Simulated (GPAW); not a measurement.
# Does FeCo3 (fcc Co12Fe4) carry moments in GPAW?

Wanted: the moments of FeCo3 (fcc Co12Fe4) and the energy gained by spin polarisation.

Calculated with GPAW 26.7.0; PBE; plane waves with GPAW's PAW setups, scalar-relativistic.

## 1. The starting structure

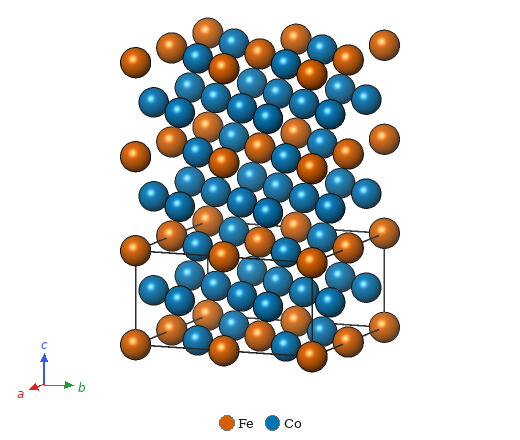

The starting structure, seen slightly off an axis (iron orange, cobalt blue). 1×1×3 cells are drawn. Some periodic images of atoms are drawn too.

The cell is a made-up one and need not be a known phase.

## 2. Start 1: ferro ++++++++++++++++

The parallel start comes first: it fits the smallest cell, keeps the most symmetry and shows whether parallel moments form.

The input, order1.py:

```python
import json
import numpy as np
from ase import Atoms
from ase.parallel import paropen, parprint
from gpaw import GPAW

atoms = Atoms(['Fe', 'Co', 'Co', 'Co', 'Fe', 'Co', 'Co', 'Co', 'Fe', 'Co', 'Co', 'Co', 'Fe', 'Co', 'Co', 'Co'],
    cell=[[7.111, 0.0, 0.0],
         [0.0, 7.111, 0.0],
         [0.0, 0.0, 3.5555]],
    scaled_positions=[[0.0, 0.0, 0.0],
         [0.0, 0.25, 0.5],
         [0.25, 0.0, 0.5],
         [0.25, 0.25, 0.0],
         [0.0, 0.5, 0.0],
         [0.0, 0.75, 0.5],
         [0.25, 0.5, 0.5],
         [0.25, 0.75, 0.0],
         [0.5, 0.0, 0.0],
         [0.5, 0.25, 0.5],
         [0.75, 0.0, 0.5],
         [0.75, 0.25, 0.0],
         [0.5, 0.5, 0.0],
         [0.5, 0.75, 0.5],
         [0.75, 0.5, 0.5],
         [0.75, 0.75, 0.0]],
    pbc=True,
    magmoms=[2.4, 1.8, 1.8, 1.8, 2.4, 1.8, 1.8, 1.8, 2.4, 1.8, 1.8, 1.8, 2.4, 1.8, 1.8, 1.8])
atoms.calc = GPAW(mode={'name': 'pw', 'ecut': 450},
    xc='PBE',
    kpts={'size': (6, 6, 11), 'gamma': True},
    occupations={'name': 'fermi-dirac', 'width': 0.05},
    convergence={'density': 1e-05, 'energy': 1e-05},
    maxiter=200,
    mixer={'name': 'pulay', 'beta': 0.04, 'nmaxold': 8, 'weight': 100},
    symmetry={'tolerance': 1e-4},
    txt='order1.txt')
e = atoms.get_potential_energy(force_consistent=True)
res = {'free_energy': e, 'energy_sigma0': atoms.get_potential_energy(), 'fermi_energy': atoms.calc.get_fermi_level()}
res['moments'] = atoms.get_magnetic_moments().tolist()
res['total'] = atoms.get_magnetic_moment()
parprint('site moments (muB):', np.round(res['moments'], 3))
parprint(f"total moment: {res['total']:.3f} muB")
parprint(f'free energy: {e:.6f} eV')
atoms.calc.write('order1.gpw')
with paropen('results.json', 'w') as f:
    json.dump(res, f)
```

Command:

```console
> OMP_NUM_THREADS=1 mpirun -n 4 gpaw python order1.py > order1.log
```

Numbers of over 12 decimals in the logs are rounded to 6 here.

Output:

```text
site moments (muB): [2.613 1.684 1.684 1.684 2.613 1.684 1.684 1.684 2.613 1.684 1.684 1.684
 2.613 1.684 1.684 1.684]
total moment: 29.791 muB
free energy: -133.027236 eV

--- order1.txt ---
Input parameters:
  mode=PW(ecut=450),
  convergence={'density': 1e-05, 'energy': 1e-05},
  kpts=MonkhorstPack(size=(6, 6, 11), gamma=True),
  maxiter=200,
  mixer=Pulay(name='pulay', nmaxold=8, beta=0.04, weight=100, sigma=0.015, g_ss=None),
  occupations=Occupations(name='fermi-dirac', width=0.05),
  symmetry=Symmetry(tolerance=0.0001),
  xc=XC(name='PBE')

Diagonalizing LCAO Hamiltonian
Converting LCAO to pw mode
     .----------------.
    /|                |
   / |                |
  / Co       Co       |
 *   .-Co-------Co----.
 |Co/   Co Co    Co  /
 | FeCo    Fe Co    /
 |/   Co       Co  /
 Fe------Fe-------*

Atoms  # Å, Bohr magnetons
|    | symbol |        x |        y |        z |    initial magnetic moments |
|----|--------|----------|----------|----------|-----------------------------|
|  0 |     Fe | 0.000000 | 0.000000 | 0.000000 | ( 0.0000,  0.0000,  2.4000) |
|  1 |     Co | 0.000000 | 1.777750 | 1.777750 | ( 0.0000,  0.0000,  1.8000) |
|  2 |     Co | 1.777750 | 0.000000 | 1.777750 | ( 0.0000,  0.0000,  1.8000) |
|  3 |     Co | 1.777750 | 1.777750 | 0.000000 | ( 0.0000,  0.0000,  1.8000) |
|  4 |     Fe | 0.000000 | 3.555500 | 0.000000 | ( 0.0000,  0.0000,  2.4000) |
|  5 |     Co | 0.000000 | 5.333250 | 1.777750 | ( 0.0000,  0.0000,  1.8000) |
|  6 |     Co | 1.777750 | 3.555500 | 1.777750 | ( 0.0000,  0.0000,  1.8000) |
|  7 |     Co | 1.777750 | 5.333250 | 0.000000 | ( 0.0000,  0.0000,  1.8000) |
|  8 |     Fe | 3.555500 | 0.000000 | 0.000000 | ( 0.0000,  0.0000,  2.4000) |
|  9 |     Co | 3.555500 | 1.777750 | 1.777750 | ( 0.0000,  0.0000,  1.8000) |
| 10 |     Co | 5.333250 | 0.000000 | 1.777750 | ( 0.0000,  0.0000,  1.8000) |
| 11 |     Co | 5.333250 | 1.777750 | 0.000000 | ( 0.0000,  0.0000,  1.8000) |
| 12 |     Fe | 3.555500 | 3.555500 | 0.000000 | ( 0.0000,  0.0000,  2.4000) |
| 13 |     Co | 3.555500 | 5.333250 | 1.777750 | ( 0.0000,  0.0000,  1.8000) |
| 14 |     Co | 5.333250 | 3.555500 | 1.777750 | ( 0.0000,  0.0000,  1.8000) |
| 15 |     Co | 5.333250 | 5.333250 | 0.000000 | ( 0.0000,  0.0000,  1.8000) |

Unit cell  # Å
| periodic |        x |        y |        z |  lengths |    angles |
|----------|----------|----------|----------|----------|-----------|
|      yes | 7.111000 | 0.000000 | 0.000000 | 7.111000 | 90.000000 |
|      yes | 0.000000 | 7.111000 | 0.000000 | 7.111000 | 90.000000 |
|      yes | 0.000000 | 0.000000 | 3.555500 | 3.555500 | 90.000000 |

Number of symmetries: 16

BZ-sampling:
  Number of BZ points: 396
  Number of IBZ points: 60

  Monkhorst-Pack size: [6, 6, 11]
  Monkhorst-Pack shift: [0.083333, 0.083333, 0.0]

K-points  # in reciprocal-cell coordinates
|     |                                coordinates |     weight |
|-----|--------------------------------------------|------------|
|   0 | (  0.00000000,   0.00000000,   0.00000000) | 0.00252525 |
|   1 | (  0.00000000,   0.00000000,   0.09090909) | 0.00505051 |
|   2 | (  0.00000000,   0.00000000,   0.18181818) | 0.00505051 |
|   3 | (  0.00000000,   0.00000000,   0.27272727) | 0.00505051 |
|   4 | (  0.00000000,   0.00000000,   0.36363636) | 0.00505051 |
|   5 | (  0.00000000,   0.00000000,   0.45454545) | 0.00505051 |
|   6 | (  0.16666667,   0.00000000,   0.00000000) | 0.01010101 |
|   7 | (  0.16666667,   0.00000000,   0.09090909) | 0.02020202 |
|   8 | (  0.16666667,   0.00000000,   0.18181818) | 0.02020202 |
|   9 | (  0.16666667,   0.00000000,   0.27272727) | 0.02020202 |
| ... |                                            |            |
|  59 | (  0.50000000,   0.50000000,   0.45454545) | 0.00505051 |

Plane wave coefficients: 3932
Cutoff: 450.000000 eV

Spin-components: 2 (collinear spins)
Bands:           107
Projectors:      96
Spin-degeneracy: 1
Datatype:        complex128

Parallelization:
  kpt:    4
  domain: 1
  band:   1

Density:
  Valence electrons: 140.0
  Components: 2
  Grid points: [35 35 18]
  Charge: 0.0  # |e|

Potential:
  Grid points: [35 35 18]

species:
  Fe:
    name:    Iron
    Z:       26.0
    valence: 8
    core:    18
    charge:  0.0  # [|e|]
    compensation charges:
      type: gauss
      rc: 0.33  # [Å]
      lmax: 2
    cutoffs:
      filter: 2.06  # [Å]
      core: 2.67  # [Å]
    projectors
    | kind |    occ | energy [eV] | rcut [Å] |
    |------|--------|-------------|----------|
    |   4s |  2.000 |      -5.291 |    1.164 |
    |   4p |  0.000 |      -1.326 |    1.058 |
    |   3d |  6.000 |      -7.505 |    1.058 |
    |    s |        |      21.920 |    1.164 |
    |    p |        |      25.885 |    1.058 |
    |    d |        |      19.706 |    1.058 |

    Using partial waves for Fe as LCAO basis

  Co:
    name:    Cobalt
    Z:       27.0
    valence: 9
    core:    18
    charge:  0.0  # [|e|]
    compensation charges:
      type: gauss
      rc: 0.32  # [Å]
      lmax: 2
    cutoffs:
      filter: 1.87  # [Å]
      core: 2.55  # [Å]
    projectors
    | kind |    occ | energy [eV] | rcut [Å] |
    |------|--------|-------------|----------|
    |   4s |  2.000 |      -5.469 |    1.005 |
    |   4p |  0.000 |      -1.277 |    1.058 |
    |   3d |  7.000 |      -8.205 |    1.005 |
    |    s |        |      21.742 |    1.005 |
    |    p |        |      25.934 |    1.058 |
    |    d |        |      19.007 |    1.005 |

    Using partial waves for Co as LCAO basis

Reference energy: -593310.337268  # eV

eigensolver:
  PPCG
  Converge bands: occupied
  niter=2

density mixing:
  Pulay-Mixer
  Linear mixing parameters: 0.04
  Old densities: 8
  Fourier metric: weight=100, sigma=0.015

occupation numbers:
  Fermi-Dirac:
    width: 0.0500  # eV

poisson solver:
  ecut: 3600.000000  # eV

xc functional:
  name: PBE with 2 nearest neighbor stencil

convergence criteria:
- Maximum integral of absolute [dens]ity change: 1e-05 electrons / valence electron
- Maximum [total energy] change in last 3 cyles: 1e-05 eV / valence electron
- Maximum integral of absolute [eigenst]ate change: 4e-08 eV^2 / valence electron
maximum number of iterations: 200

SCF iterations
|iter     |      energy | eigst |  dens |  magmom |
|---------|-------------|-------|-------|---------|
|iter:   1|       0s | -131.616964 | +0.47 |       | +31.2505|
|iter:   2|      19s | -131.935061 | -1.11 | -1.20 | +31.1569|
|iter:   3|      37s | -131.931133 | -2.06 | -1.19 | +31.0893|
|iter:   4|      57s | -132.010938 | -2.07 | -1.21 | +30.6989|
|iter:   5|      76s | -132.093781 | -3.04 | -1.34 | +30.6364|
|iter:   6|      94s | -132.685405 | -2.27 | -1.36 | +29.8947|
|iter:   7|     113s | -132.920644 | -2.32 | -1.62 | +29.2505|
|iter:   8|     131s | -132.930502 | -3.15 | -2.01 | +29.4006|
|iter:   9|     150s | -132.967061 | -3.24 | -1.93 | +29.4379|
|iter:  10|     169s | -132.954895 | -3.23 | -2.05 | +29.4033|
|iter:  11|     187s | -132.955474 | -4.63 | -2.50 | +29.4341|
|iter:  12|     206s | -132.960640 | -3.89 | -2.53 | +29.6647|
|iter:  13|     225s | -132.961015 | -4.94 | -3.01 | +29.7284|
|iter:  14|     243s | -132.961031c| -5.99 | -3.27 | +29.7314|
|iter:  15|     262s | -132.961085c| -6.69 | -3.28 | +29.7445|
|iter:  16|     280s | -132.961155c| -6.67 | -3.37 | +29.7637|
|iter:  17|     299s | -132.961211c| -6.44 | -3.59 | +29.7883|
|iter:  18|     308s | -132.961213c| -8.03c| -4.23 | +29.7888|
|iter:  19|     317s | -132.961215c| -7.84c| -4.25 | +29.7882|
|iter:  20|     335s | -132.961225c| -7.94c| -4.23 | +29.7904|
|iter:  21|     344s | -132.961229c| -7.56c| -4.44 | +29.7932|
|iter:  22|     353s | -132.961230c| -7.78c| -4.50 | +29.7929|
|iter:  23|     362s | -132.961227c| -7.86c| -4.53 | +29.7916|
|iter:  24|     372s | -132.961228c| -8.24c| -4.55 | +29.7909|
|iter:  25|     382s | -132.961235c| -7.69c| -4.62 | +29.7916|
|iter:  26|     392s | -132.961237c| -8.19c| -4.82 | +29.7915|
|iter:  27|     402s | -132.961239c| -8.53c| -4.90 | +29.7913|
|iter:  28|     412s | -132.961238c| -9.02c| -5.00c| +29.7911|

Converged in 28 steps
Energy contributions relative to reference atoms: (reference = -593310.337268)

Energy contributions:
  Kinetic:         125.689059
  Coulomb:        -104.322897
  Zero:              3.671235
  External:          0.000000
  Xc:             -157.932637
  Entropy:          -0.131995
  Spinorbit:         0.000000
  ----------------------------
  Free energy:    -133.027236
  Extrapolated:   -132.961238

dipole moment: (-73.268108, -73.268108, -73.268047)  # |e|*Ang

Total magnetic moment: (0.000000, 0.000000, 29.791064)

Local magnetic moments
|        x |        y |        z |
|----------|----------|----------|
| 0.000000 | 0.000000 | 2.612604 |  # Fe   0
| 0.000000 | 0.000000 | 1.683717 |  # Co   1
| 0.000000 | 0.000000 | 1.683717 |  # Co   2
| 0.000000 | 0.000000 | 1.683599 |  # Co   3
| 0.000000 | 0.000000 | 2.612596 |  # Fe   4
| 0.000000 | 0.000000 | 1.683717 |  # Co   5
| 0.000000 | 0.000000 | 1.683708 |  # Co   6
| 0.000000 | 0.000000 | 1.683599 |  # Co   7
| 0.000000 | 0.000000 | 2.612596 |  # Fe   8
| 0.000000 | 0.000000 | 1.683708 |  # Co   9
| 0.000000 | 0.000000 | 1.683717 |  # Co  10
| 0.000000 | 0.000000 | 1.683599 |  # Co  11
| 0.000000 | 0.000000 | 2.612588 |  # Fe  12
| 0.000000 | 0.000000 | 1.683708 |  # Co  13
| 0.000000 | 0.000000 | 1.683708 |  # Co  14
| 0.000000 | 0.000000 | 1.683599 |  # Co  15

Fermi level: 10.268
Eigenvalues  # (at kpt = [0.000, 0.000, 0.000])
| band index |      eig [eV] | occ [0-1] |      eig [eV] | occ [0-1] |
|------------|---------------|-----------|---------------|-----------|
|          0 |         1.382 |     1.000 |         1.444 |     1.000 |
|        ... |               |           |               |           |
|         61 |         8.661 |     1.000 |        10.853 |     0.000 |
|         62 |         8.683 |     1.000 |        10.854 |     0.000 |
|         63 |         8.684 |     1.000 |        11.066 |     0.000 |
|         64 |         8.812 |     1.000 |        11.066 |     0.000 |
|         65 |         8.876 |     1.000 |        11.078 |     0.000 |
|         66 |         8.876 |     1.000 |        11.116 |     0.000 |
|         67 |         8.930 |     1.000 |        11.116 |     0.000 |
|         68 |         9.041 |     1.000 |        11.253 |     0.000 |
|         69 |         9.041 |     1.000 |        11.253 |     0.000 |
|         70 |         9.111 |     1.000 |        11.619 |     0.000 |
|         71 |         9.111 |     1.000 |        11.640 |     0.000 |
|         72 |         9.424 |     1.000 |        11.640 |     0.000 |
|         73 |         9.498 |     1.000 |        11.645 |     0.000 |
|         74 |         9.498 |     1.000 |        11.645 |     0.000 |
|         75 |         9.812 |     1.000 |        11.647 |     0.000 |
|         76 |         9.812 |     1.000 |        11.734 |     0.000 |
|        ... |               |           |               |           |
|        106 |        20.228 |     0.000 |        21.204 |     0.000 |

No gap
No difference between direct/indirect transitions
```

The job ended after 7.5 min (4 MPI ranks of Intel Xeon at 2.60GHz (Ice Lake), shared host; peak memory 1.9 GiB).

Spin moment in the augmentation sphere by atom:

| atom | spin moment in the augmentation sphere (μB) |
| --- | --- |
| Fe1 | 2.61 |
| Co2 | 1.68 |
| Co3 | 1.68 |
| Co4 | 1.68 |
| Fe5 | 2.61 |
| Co6 | 1.68 |
| Co7 | 1.68 |
| Co8 | 1.68 |
| Fe9 | 2.61 |
| Co10 | 1.68 |
| Co11 | 1.68 |
| Co12 | 1.68 |
| Fe13 | 2.61 |
| Co14 | 1.68 |
| Co15 | 1.68 |
| Co16 | 1.68 |

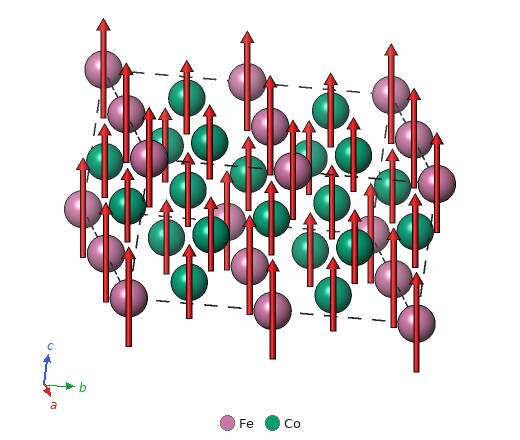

Spin moment in the augmentation sphere as arrows, the longest 2.61 μB. Up and down stand for the sign. Arrows give size and sign along the axis of quantisation, drawn up and down the page. Some periodic images of atoms are drawn too.

Read from the output:

```yaml
magnetization: 29.79 μB
final_state: ferromagnetic
```

After 28 cycles the largest moment stands at 2.61 μB.

(Continued in part 2 of 2.)

[Logs and program files are shortened in this print: banners, set-up blocks, solver, clock and traceback lines can be left out without a mark of their own.]

[Logs are printed without paths, hosts, clocks, repeated set-up lines and the standing remarks that a program may print on its own settings, such as how far it seeks lower states.]

[Hosts, paths, dates, database ids (printed as entryN), source tags and the programs' standing remarks are cut or masked in the printed files.]

[Where a cell is said to come from a database of computed structures, the database is the Materials Project.]
